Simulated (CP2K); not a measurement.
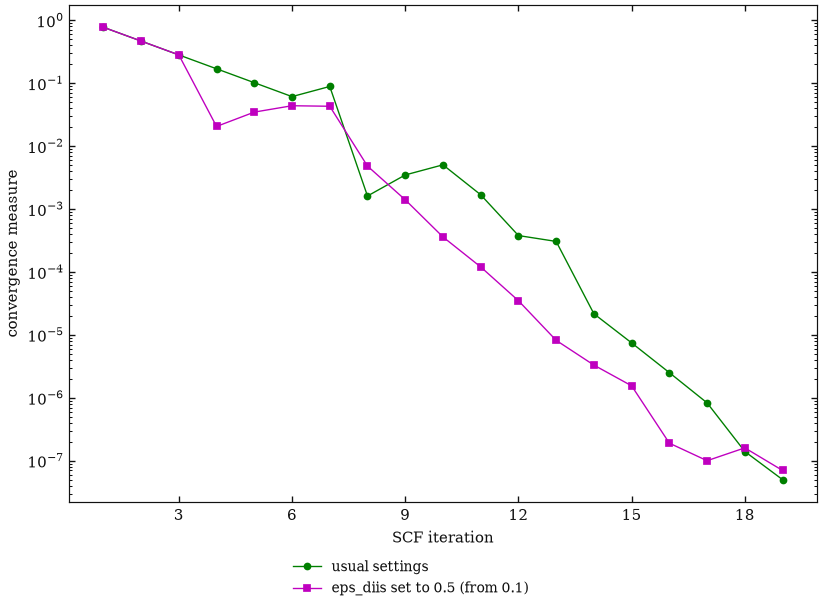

Two SCF runs that differ in one setting.
CH8BFSi2 (SMILES BC([SiH3])[SiH2]F); RHF PM6 (CP2K 2026.2).

> Which runs converged, and in how many iterations?

“usual settings” converged in 19 iterations. “eps_diis set to 0.5 (from 0.1)” converged in 19 iterations. CP2K mixes the density linearly, with weight alpha, until the error falls below EPS_DIIS, and only then turns to DIIS. That happens at step 7 with the usual settings and at step 3 in the changed run. Both end at the same energy within 1 meV.

Time and hardware: two timed runs behind this (inputs of 13 atoms) needed 0.26 s of wall time each, on one thread of Arm Neoverse V1. The hosts were shared with other jobs, which can slow a run.
